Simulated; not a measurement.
# Geometry relaxation of CoSi (part 1 of 2)

- system: CoSi (R-3m, 2 atoms in the cell)
- method: DFT PBE, scalar-relativistic, plane waves, PAW, spin-polarised

The structure was built on a prototype by a generator; it need not be a known phase. It belongs to a series of runs on one base structure; here: CuPt (L1_1) type (R-3m, No. 166).

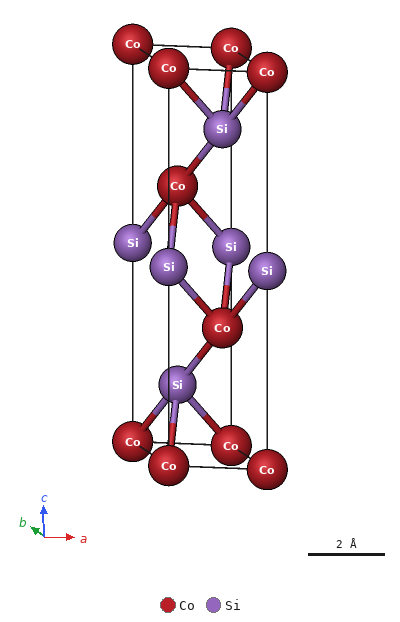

Fig. 1: The structure as given in the input (ball-and-stick view of the cell 3 times as large as that of the calculation, set on its symmetry axes, seen slightly off an axis). Near neighbours in the crystal (not all of them lie inside the picture): Co has 6 Si at 2.38 Å; Si has 6 Co at 2.38 Å.

Input file:
```yaml
crystal:
  lattice:
    - [1.3271950664, 0.7662564289, 3.6478304125]
    - [-1.3271950664, 0.7662564289, 3.6478304125]
    - [0.0, -1.5325128577, 3.6478304125]
  atoms:
    - { symbol: Co, position: [0.0, 0.0, 0.0], spin: 0.31 }
    - { symbol: Si, position: [0.5, 0.5, 0.5] }
basis:
  ecutwfc: 420
kpoints:
  mp_grid: { grid: [24, 24, 24] }
hamiltonian:
  xc: pbe
scf:
  occupations: { method: gaussian, width: 0.1 }
output:
  forces: true
  stress: true
  eigenvalues: true
  populations: true
magnetization:
  spin_polarized: true
relax:
  adjacent_minimum: "off"
  f_tol: 0.01
  max_steps: 80
  cell: { stress_tol: 0.05 }
```

Launched with:
```bash
dft run input.yaml --threads 1 --pin off --max-ram 2560MiB --backend cpu --events-out ev --progress --plain --runs-dir out
```

The program's output:
```
basis.fft_grid_basis auto: the FFT boxes are laid along the combinations [[1, 0, -1], [0, 1, -1], [0, 0, 1]] of the cell's own vectors, 2.654, 2.654 and 3.957 Å long. The dense box has 18×18×27 points. Along the cell's own vectors, as sized, it would have 27×27×27, 2.25 times as many. Of the 12 symmetry operations that the crystal satisfies within crystal.symmetry.tolerance (time reversal apart; of a slab, those that keep its plane) the dense box along the cell's own vectors carries 12, and the one as laid loses 8 of those. basis.fft_grid_basis: typed keeps the cell's own vectors: state it where this run's energies or levels are differenced outside the engine with another run's, or held beside a run that keeps those vectors.
Engine: dft, x86_64-unknown-linux-gnu
Pseudopotentials: kind: paw
Pseudopotential: Co, paw, valence charge 17, recommended cutoff 420 eV (normal), Co.paw
Pseudopotential: Si, paw, valence charge 4, recommended cutoff 420 eV (normal), Si.paw
Functional definition: PBE
  parameter kappa = 0.804
  parameter beta = 0.06672455060314922
  exchange = pbe_x(kappa = kappa, mu = beta*pi^2/3)
  correlation = pbe_c(beta = beta)
Crystal: 2 atoms, lattice volume = 22.258 Å³
Basis set: ecut = 420 eV, 439 PW (Γ), FFT grids on a1−a3, a2−a3, a3, exchange–correlation on 36×36×54 points (8 copies of the dense FFT grid, shifted against one another)
Bands: 15, of which v1, the nominal top of the filled ones, is band 11 counted from 1 (10 counted from 0)
Symmetry: 12 space group operations
Space group: R-3m (ITA 166), of the structure as read, at distance tolerance 2.8e-5 Å
Magnetic group: BNS 166.97 (UNI 1327), of the structure as read, at distance tolerance 2.8e-5 Å
k-points: 1313 of 13824
Non-local potential: Co, projectors of the file, l = 0: 3, l = 1: 2, l = 2: 3, l = 3: 1
Non-local potential: Si, projectors of the file, l = 0: 2, l = 1: 2, l = 2: 2
PAW form: soft (Blöchl's): semilocal exchange-correlation on the pseudo side does not see the compensation charge
PAW one-centre angular grid: Co, 590 points (default); XC on 64 Gauss nodes
PAW one-centre angular grid: Si, 110 points (default); XC on 64 Gauss nodes
Initial density: superposition of atomic densities (chi_scale 0.1, normalization cell)
Starting moments: Σ|m| = 0.31 μB on 1 of 2 sites
Initial wavefunctions: pseudopotential atomic-orbital guess
Functional: x = pbe(κ = 0.804, μ = 0.2195149727645171), c = pbe(β = 0.06672455060314922)
SCF iter   1: F=—  HF=-5761.862852 eV  |F-HF|=—  |Δ(HF+E_count)|=         —  Δρ=6.03e-2 (↑5.81e-2 ↓6.03e-2)  dr2=1.72e0  dr2_m=1.53e-2  M=0.241 μB ∫|m|=0.304 μB  β_m=0.30  ethr=3.10e-3  ⟨swp⟩=4.1  Hψ=186990  notcnv=0
Mixer restart at iter 1: flushing history
preconditioner: auto → none  [metal: Δε(μ)=0.002 eV  Ē_g=9.035 eV  σ=0.100 eV  W_gap=0.01  n_scr=2 (ndim 8)  ℏωp=28.4 eV  f_vac=0.000  D(μ)=1.53/eV (n_scr^D=16)  sad-step TF]
SCF iter   2: F=—  HF=-5761.197004 eV  |F-HF|=—  |Δ(HF+E_count)|=   6.66e-1  Δρ=1.95e-2 (↑1.95e-2 ↓1.90e-2)  dr2=2.49e-1  dr2_m=1.12e-2  M=0.260 μB ∫|m|=0.320 μB  β_m=0.30  ethr=3.10e-3  ⟨swp⟩=2.4  Hψ=89124  notcnv=0  defer=367
SCF iter   3: F=—  HF=-5761.747897 eV  |F-HF|=—  |Δ(HF+E_count)|=         —  Δρ=1.35e-2 (↑1.35e-2 ↓1.31e-2)  dr2=1.20e-1  dr2_m=5.52e-3  M=0.254 μB ∫|m|=0.315 μB  β_m=0.30  ethr=1.18e-3  ⟨swp⟩=2.6  Hψ=64933  notcnv=0  defer=367
Mixer restart at iter 3: flushing history
SCF iter   4: F=—  HF=-5762.141653 eV  |F-HF|=—  |Δ(HF+E_count)|=   3.94e-1  Δρ=9.04e-3 (↑9.04e-3 ↓8.20e-3)  dr2=4.57e-2  dr2_m=3.42e-3  M=0.258 μB ∫|m|=0.323 μB  β_m=0.54  ethr=5.69e-4  ⟨swp⟩=2.2  Hψ=70763  notcnv=0  defer=335
SCF iter   5: F=—  HF=-5762.608128 eV  |F-HF|=—  |Δ(HF+E_count)|=   4.66e-1  Δρ=1.22e-2 (↑1.15e-2 ↓1.22e-2)  dr2=1.03e-1  dr2_m=6.79e-5  M=0.250 μB ∫|m|=0.321 μB  β_m=0.60  ethr=2.18e-4  ⟨swp⟩=2.1  Hψ=73366  notcnv=0  defer=355
SCF iter   6: F=—  HF=-5762.668899 eV  |F-HF|=—  |Δ(HF+E_count)|=   6.08e-2  Δρ=2.37e-3 (↑1.65e-3 ↓2.37e-3)  dr2=2.96e-3  dr2_m=6.50e-5  M=0.252 μB ∫|m|=0.324 μB  β_m=0.80  ethr=2.18e-4  ⟨swp⟩=2.4  Hψ=81646  notcnv=0  defer=355
SCF iter   7: F=—  HF=-5762.678133 eV  |F-HF|=—  |Δ(HF+E_count)|=   9.23e-3  Δρ=3.61e-3 (↑2.35e-3 ↓3.61e-3)  dr2=5.27e-3  dr2_m=9.37e-5  M=0.244 μB ∫|m|=0.316 μB  β_m=0.80  ethr=1.41e-5  ⟨swp⟩=2.5  Hψ=71734  notcnv=0  defer=356
SCF iter   8: F=—  HF=-5762.678296 eV  |F-HF|=—  |Δ(HF+E_count)|=   1.62e-4  Δρ=1.81e-3 (↑5.12e-4 ↓1.81e-3)  dr2=1.10e-3  dr2_m=9.67e-5  M=0.241 μB ∫|m|=0.312 μB  β_m=0.90  ethr=1.41e-5  ⟨swp⟩=2.2  Hψ=50789  notcnv=0  defer=356
SCF iter   9: F=—  HF=-5762.678503 eV  |F-HF|=—  |Δ(HF+E_count)|=   2.08e-4  Δρ=8.21e-4 (↑8.21e-4 ↓6.44e-4)  dr2=3.78e-4  dr2_m=1.63e-6  M=0.237 μB ∫|m|=0.306 μB  β_m=0.95  ethr=5.23e-6  ⟨swp⟩=2.0  Hψ=54804  notcnv=0  defer=363
SCF iter  10: F=—  HF=-5762.678532 eV  |F-HF|=—  |Δ(HF+E_count)|=   2.85e-5  Δρ=2.44e-4 (↑2.44e-4 ↓1.98e-4)  dr2=2.98e-5  dr2_m=1.13e-7  M=0.237 μB ∫|m|=0.305 μB  β_m=0.97  ethr=1.80e-6  ⟨swp⟩=1.8  Hψ=45038  notcnv=0  defer=355
SCF iter  11: F=—  HF=-5762.678531 eV  |F-HF|=—  |Δ(HF+E_count)|=   8.07e-7  Δρ=4.38e-5 (↑4.38e-5 ↓1.63e-5)  dr2=2.25e-7  dr2_m=1.50e-7  M=0.236 μB ∫|m|=0.305 μB  β_m=0.90  ethr=1.42e-7  ⟨swp⟩=2.2  Hψ=48173  notcnv=0  defer=355
SCF iter  12: F=—  HF=-5762.678531 eV  |F-HF|=—  |Δ(HF+E_count)|=   5.38e-8  Δρ=1.09e-5 (↑2.60e-6 ↓1.09e-5)  dr2=1.98e-8  dr2_m=4.48e-9  M=0.236 μB ∫|m|=0.304 μB  β_m=0.89  ethr=1.07e-9  ⟨swp⟩=2.1  Hψ=65449  notcnv=0  defer=355
SCF iter  13: F=-5762.678531 eV  HF=-5762.678531 eV  |F-HF|=7.47e-9  |Δ(HF+E_count)|=  4.03e-10  Δρ=4.82e-6 (↑2.50e-6 ↓4.82e-6)  dr2=8.31e-9  dr2_m=2.93e-10  M=0.236 μB ∫|m|=0.304 μB  ethr=9.44e-11  ⟨swp⟩=2.7  Hψ=122993  notcnv=0
SCF 1 converged in 13 iterations: F = -5762.678531 eV  dr2 = 8.31e-9
  greatest PAW one-centre occupation: 1.000 electrons in one spin orbital (limit 2), on the Co atom at site 0 (counted from 0), in its partial waves of l = 1
relax step   1: F+E_penalty+E_count = -5762.67853121 eV  Δ(F+E_penalty+E_count) = +0.000e0 eV  max|allowed force component| = 1.841e-30 eV/Å  Δτ_max = 0.0000 Å  P = +0.030 GPa  Ω = 22.258 Å³  (13 SCF iters, dr2 threshold 1.00e-7 eV, accepted)
Crystal: 2 atoms, lattice volume = 22.267 Å³
Initial density: handed on by an earlier stage of this run
Starting moments: Σ|m| = 0.31 μB on 1 of 2 sites; this step starts from the density that it was given
Initial wavefunctions: those handed on with the density
iter 1 solved again at ethr=3.41e-9 eV; its pass at ethr=3.10e-3 eV (dr2=7.17e-7 eV) is discarded
SCF iter   1: F=—  HF=-5762.678560 eV  |F-HF|=—  |Δ(HF+E_count)|=         —  Δρ=1.68e-4 (↑1.12e-4 ↓1.68e-4)  dr2=7.30e-7  dr2_m=3.72e-6  M=0.235 μB ∫|m|=0.303 μB  β_m=0.65  ethr=3.41e-9  ⟨swp⟩=3.2  Hψ=256471  notcnv=0
preconditioner: auto → none  [metal: Δε(μ)=0.001 eV  Ē_g=9.200 eV  σ=0.100 eV  W_gap=0.01  n_scr=2 (ndim 8)  ℏωp=28.4 eV  f_vac=0.000  D(μ)=1.34/eV (n_scr^D=14)]
SCF iter   2: F=—  HF=-5762.678560 eV  |F-HF|=—  |Δ(HF+E_count)|=   2.73e-8  Δρ=1.21e-4 (↑1.21e-4 ↓7.90e-5)  dr2=3.08e-7  dr2_m=1.95e-6  M=0.235 μB ∫|m|=0.303 μB  β_m=0.65  ethr=3.41e-9  ⟨swp⟩=2.0  Hψ=66830  notcnv=0
SCF iter   3: F=—  HF=-5762.678561 eV  |F-HF|=—  |Δ(HF+E_count)|=   4.22e-7  Δρ=1.23e-4 (↑3.17e-5 ↓1.23e-4)  dr2=2.96e-6  dr2_m=4.91e-7  M=0.234 μB ∫|m|=0.302 μB  β_m=0.58  ethr=1.47e-9  ⟨swp⟩=2.1  Hψ=68282  notcnv=0
SCF iter   4: F=—  HF=-5762.678560 eV  |F-HF|=—  |Δ(HF+E_count)|=   4.79e-7  Δρ=2.50e-5 (↑2.50e-5 ↓1.11e-5)  dr2=8.68e-8  dr2_m=3.79e-8  M=0.234 μB ∫|m|=0.302 μB  β_m=0.65  ethr=1.47e-9  ⟨swp⟩=2.1  Hψ=68174  notcnv=0
iter 5 did not close the SCF: its close was put off for a magnetic moment that had not settled (scf_convergence_deferred on its scf_iter line)
SCF iter   5: F=-5762.678560 eV  HF=-5762.678560 eV  |F-HF|=1.35e-8  |Δ(HF+E_count)|=   2.40e-8  Δρ=7.57e-6 (↑2.74e-6 ↓7.57e-6)  dr2=1.78e-8  dr2_m=3.15e-9  M=0.234 μB ∫|m|=0.302 μB  β_m=0.67  ethr=4.14e-10  ⟨swp⟩=2.1  Hψ=122302  notcnv=0
SCF iter   6: F=-5762.678560 eV  HF=-5762.678560 eV  |F-HF|=1.11e-10  |Δ(HF+E_count)|=   1.73e-9  Δρ=1.25e-6 (↑4.82e-7 ↓1.25e-6)  dr2=2.63e-10  dr2_m=5.71e-11  M=0.234 μB ∫|m|=0.302 μB  ethr=8.46e-11  ⟨swp⟩=1.9  Hψ=113761  notcnv=0
SCF 2 converged in 6 iterations: F = -5762.678560 eV  dr2 = 2.63e-10
relax step   2: F+E_penalty+E_count = -5762.67856010 eV  Δ(F+E_penalty+E_count) = -2.889e-5 eV  max|allowed force component| = 4.628e-29 eV/Å  Δτ_max = 0.0000 Å  P = -0.004 GPa  Ω = 22.267 Å³  energy of the carried Pulay correction = -5.149e-6 eV  (6 SCF iters, dr2 threshold 2.00e-7 eV, accepted)
Crystal: 2 atoms, lattice volume = 22.270 Å³
iter 1 solved again at ethr=8.93e-10 eV; its pass at ethr=3.10e-3 eV (dr2=1.88e-7 eV) is discarded
SCF iter   1: F=—  HF=-5762.678564 eV  |F-HF|=—  |Δ(HF+E_count)|=         —  Δρ=9.95e-5 (↑9.95e-5 ↓9.84e-5)  dr2=2.30e-7  dr2_m=1.87e-6  M=0.233 μB ∫|m|=0.301 μB  β_m=0.65  ethr=8.93e-10  ⟨swp⟩=3.3  Hψ=258684  notcnv=0
preconditioner: auto → none  [metal: Δε(μ)=0.002 eV  Ē_g=9.199 eV  σ=0.100 eV  W_gap=0.01  n_scr=2 (ndim 8)  ℏωp=28.4 eV  f_vac=0.000  D(μ)=1.35/eV (n_scr^D=14)]
SCF iter   2: F=—  HF=-5762.678564 eV  |F-HF|=—  |Δ(HF+E_count)|=   8.52e-8  Δρ=8.73e-5 (↑5.00e-5 ↓8.73e-5)  dr2=2.54e-7  dr2_m=9.50e-7  M=0.233 μB ∫|m|=0.300 μB  β_m=0.65  ethr=8.93e-10  ⟨swp⟩=2.1  Hψ=57221  notcnv=0
SCF iter   3: F=—  HF=-5762.678565 eV  |F-HF|=—  |Δ(HF+E_count)|=   5.41e-7  Δρ=8.50e-5 (↑8.50e-5 ↓1.69e-5)  dr2=1.11e-6  dr2_m=3.35e-7  M=0.233 μB ∫|m|=0.300 μB  β_m=0.60  ethr=8.93e-10  ⟨swp⟩=2.3  Hψ=69898  notcnv=0
SCF iter   4: F=—  HF=-5762.678565 eV  |F-HF|=—  |Δ(HF+E_count)|=   2.98e-7  Δρ=1.87e-5 (↑7.70e-6 ↓1.87e-5)  dr2=7.95e-8  dr2_m=7.92e-9  M=0.232 μB ∫|m|=0.300 μB  β_m=0.62  ethr=8.93e-10  ⟨swp⟩=2.0  Hψ=67476  notcnv=0
SCF iter   5: F=—  HF=-5762.678565 eV  |F-HF|=—  |Δ(HF+E_count)|=   2.04e-8  Δρ=5.27e-6 (↑5.27e-6 ↓4.40e-6)  dr2=1.82e-9  dr2_m=3.82e-9  M=0.232 μB ∫|m|=0.300 μB  β_m=0.67  ethr=3.78e-10  ⟨swp⟩=2.4  Hψ=59190  notcnv=0
SCF iter   6: F=-5762.678565 eV  HF=-5762.678565 eV  |F-HF|=1.63e-9  |Δ(HF+E_count)|=  3.72e-10  Δρ=1.93e-6 (↑1.93e-6 ↓1.51e-6)  dr2=1.89e-9  dr2_m=2.88e-11  M=0.232 μB ∫|m|=0.300 μB  ethr=8.65e-12  ⟨swp⟩=1.8  Hψ=117323  notcnv=0
SCF 3 converged in 6 iterations: F = -5762.678565 eV  dr2 = 1.89e-9
relax step   3: F+E_penalty+E_count = -5762.67856461 eV  Δ(F+E_penalty+E_count) = -4.514e-6 eV  max|allowed force component| = 4.207e-30 eV/Å  Δτ_max = 0.0000 Å  P = -0.001 GPa  Ω = 22.270 Å³  energy of the carried Pulay correction = -6.781e-6 eV  (6 SCF iters, dr2 threshold 4.48e-8 eV, accepted)
Initial wavefunctions: pseudopotential atomic-orbital guess (no wavefunctions were taken with the density)
iter 1 solved again at ethr=3.63e-8 eV; its pass at ethr=3.10e-3 eV (dr2=7.62e-6 eV) is discarded
```

The PBE cell relaxation behind this (2 atoms in its input) needed 2.3 min (wall time) on one thread of Intel Xeon 6975P-C (Granite Rapids), with a peak memory of 1.1 GiB. The host was shared with other jobs. The program was a development build.
